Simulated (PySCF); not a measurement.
## Electronic structure of PS (doublet) in real space

```
atom   x (Å)   y (Å)    z (Å)
   P  0.0000  0.0000  -0.9635
   S  0.0000  0.0000   0.9335
```

Level of theory: PySCF, PBE0/def2-TZVP, non-relativistic Hamiltonian with scalar-relativistic core potentials where named, at a bond length of 1.897 Å.

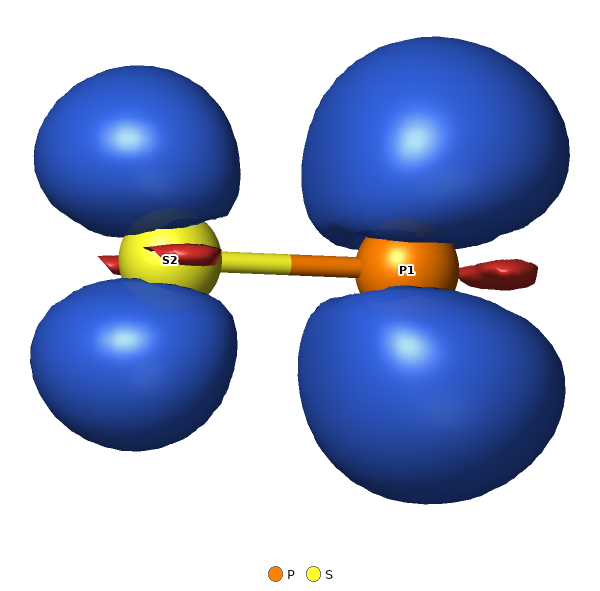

Figure 1. Isosurfaces of the spin density at +0.02 (blue) and −0.02 e/Å³ (red), seen from one side.

Question: Which atoms carry the spin?

Answer: The unpaired spin (1 electron) lies mostly on P1 (about 0.7) and S2 (about 0.3), in electrons by Hirshfeld's partition.

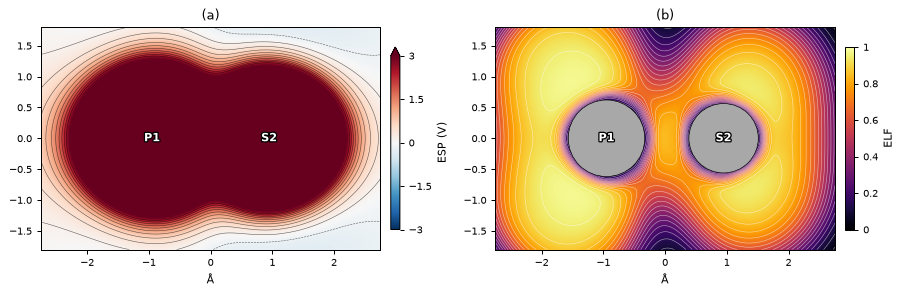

Figure 2. (a) electrostatic potential; (b) electron localisation function on a plane that holds the molecular axis. Grey discs cover the atomic cores in the ELF map.

Question: What does the map show?

Answer:
- Atoms in the plane: P and S.
- P–S (1.90 Å): the ELF peaks at about 0.85 between the atoms; localised, covalent bonding.
- The ELF also peaks beside P1 and S2, away from the bonds: non-bonding electrons, paired or unpaired.
- In this plane, outside the dense part of the molecule, the potential is most negative (−0.3 V) near S2.

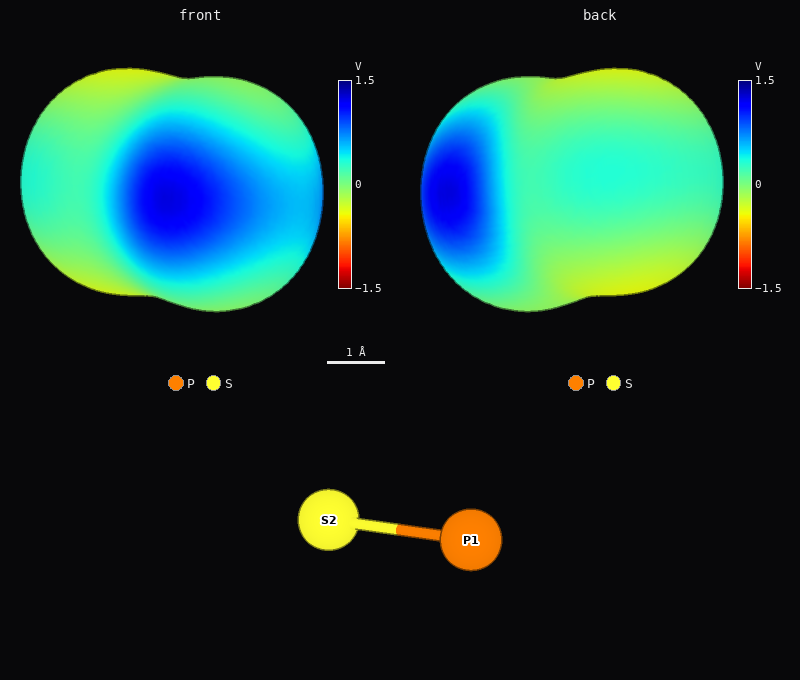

Figure 3. The molecular electrostatic potential painted on the density surface at 0.002 e/bohr³, seen from the front and from behind; red is negative and blue positive. The bare structure is drawn below in the same view.

Question: Describe the electrostatic potential map.

Answer: The most negative region (about −0.4 V) lies over S2, the most positive (about +1.2 V) over P1.
